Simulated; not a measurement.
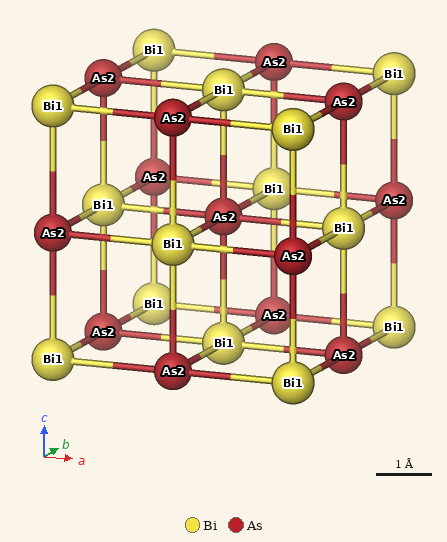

The structure (ball-and-stick view of the cell 4 times as large as that of the calculation, set on its symmetry axes, seen slightly off an axis; atoms are numbered from 1 in the order of the input). An atom can appear more than once, as a periodic image. Near neighbours in the periodic cell (some may lie outside the picture): Bi has 6 As at 2.39 Å; As has 6 Bi at 2.39 Å.

**Single-point calculation of BiAs**

The run: single-point calculation of BiAs (Fm-3m, 2 atoms in the cell). Method and program: DFT, PBE, all-electron LAPW.

## Input file
```yaml
crystal:
  lattice:
    - [0.0, 2.3941183438, 2.3941183438]
    - [2.3941183438, 0.0, 2.3941183438]
    - [2.3941183438, 2.3941183438, 0.0]
  atoms:
    - { symbol: Bi, position: [0.0, 0.0, 0.0] }
    - { symbol: As, position: [0.5, 0.5, 0.5] }
  symmetry: { detect: false }
kpoints:
  mp_grid: { grid: [13, 13, 13] }
scf:
  occupations: { method: fermi_dirac, width: 0.05 }
  convergence: { dr2_threshold: 1.0e-08 }
hamiltonian:
  xc: pbe
  pseudopotentials: { kind: all_electron, lapw: { basis_error: 0.001 } }
output:
  forces: true
  stress: true
  eigenvalues: true
  populations: true
accuracy: high
```

Run as:
```bash
dft run input.yaml --threads 1 --pin off --max-ram 2048MiB --backend cpu --events-out ev --progress --plain --runs-dir out
```

## What the program printed
```
Bi: projections on atomic orbitals take those of the free atom 1s2 2s2 2p6 3s2 3p6 3d10 4s2 4p6 4d10 4f14 5s2 5p6 5d10 6s2 6p3, of charge +0.00 (hamiltonian.pseudopotentials.projection_atoms)
As: projections on atomic orbitals take those of the free atom 1s2 2s2 2p6 3s2 3p6 3d10 4s2 4p3, of charge +0.00 (hamiltonian.pseudopotentials.projection_atoms)
LAPW: plane waves up to 9.697 Å⁻¹, error target 1.0e-3 eV per atom; small_component_spin mean_spin; As in spheres of 1.156 Å, 23 of its electrons in bands, Dirac shells []; Bi in spheres of 1.238 Å, 47 of its electrons in bands, Dirac shells [] (how accurate: hamiltonian.pseudopotentials.lapw.basis_error, Limitations)
Engine: dft, aarch64-unknown-linux-gnu
Pseudopotentials: kind: all_electron
Pseudopotential: Bi, LAPW, valence charge 47, lapw/all_electron/scalar/gaussian/Bi, Koelling and Harmon's equation, gaussian nucleus
Pseudopotential: As, LAPW, valence charge 23, lapw/all_electron/scalar/gaussian/As, Koelling and Harmon's equation, gaussian nucleus
Functional definition: PBE
  parameter kappa = 0.804
  parameter beta = 0.06672455060314922
  exchange = pbe_x(kappa = kappa, mu = beta*pi^2/3)
  correlation = pbe_c(beta = beta)
Error: memory limit exceeded: the `scf loop` phase needs 3.48 GiB against the run's memory maximum of 2.00 GiB; largest carriers: full-potential basis 1.23 GiB, full-potential states 1.20 GiB, wavefunctions 0.56 GiB, unmodelled-tail allowance 0.28 GiB, full-potential band sums 0.14 GiB; a smaller basis.ecutwfc or, where none is typed, a larger hamiltonian.pseudopotentials.lapw.basis_error lowers the `full-potential` rows, and so do fewer k-points and bands; a later phase of this entry needs more than this one; a spill directory would not be enough: with 1099 of 1099 wavefunction blocks spilled the largest phase would still need 2.93 GiB
with nothing else changed it takes a maximum of at least 3.48 GiB, with nothing to spare, and 3.83 GiB leaves up to a tenth: --max-ram 3.83GiB where that set the maximum, else more of the term that did, and with no share typed, where 3.83 GiB is over 0.88 of the host's memory or its container's limit, a share of 0.88 or more that holds the maximum too (--max-ram-frac F), where one does; The budget is ten elevenths of this run's memory maximum, which was set by `override`, `--max-ram`. Only more of that lifts it, as far as the next of its terms, where there is one: `probe`, the memory found free on the host or within its container's limit (plus what this process already holds); `hard-limit-fraction`, `--max-ram-frac`'s share of the host's memory or its container's limit, at most the whole. Or run on fewer --threads (every phase holds memory for each worker), or reduce the deck (k-points, bands, cutoff, basis.xc_grid; a resume cannot: its deck is fixed); --dry-run prints the memory plan (there is none under scf.eigensolver.kind: dense, nor of a phonons: deck that is refused for the q-mesh of its integrals; under relax.cell it leaves out what runs after the relaxation; the manual's page Python interface lists what else it leaves out, under The engine at run.memory_plan())
```

## Outcome

- outcome: refused by the program
- space group (tolerance 0.01 Å): Fm-3m (225)
- hardware: 1 thread of Arm Neoverse V1, 112 GiB of memory available, shared host

Settings chosen away from the usual ones: scf.convergence.dr2_threshold = 1e-08, accuracy = "high", crystal.symmetry = {"detect": false}. The program refused the input: “memory limit exceeded: the `scf loop` phase needs 3.48 GiB against the run's memory maximum of 2.00 GiB; largest carriers: full-potential basis 1.23 GiB, full-potential states 1.20 GiB, wavefunctions 0.56 GiB, unmodelled-tail allowance 0.28 GiB, full-potential band sums 0.14 GiB …”

The run behind this (2 atoms in its input) lasted 0.87 s of wall time on one thread of Arm Neoverse V1. The machine was shared, and the program was a development build.
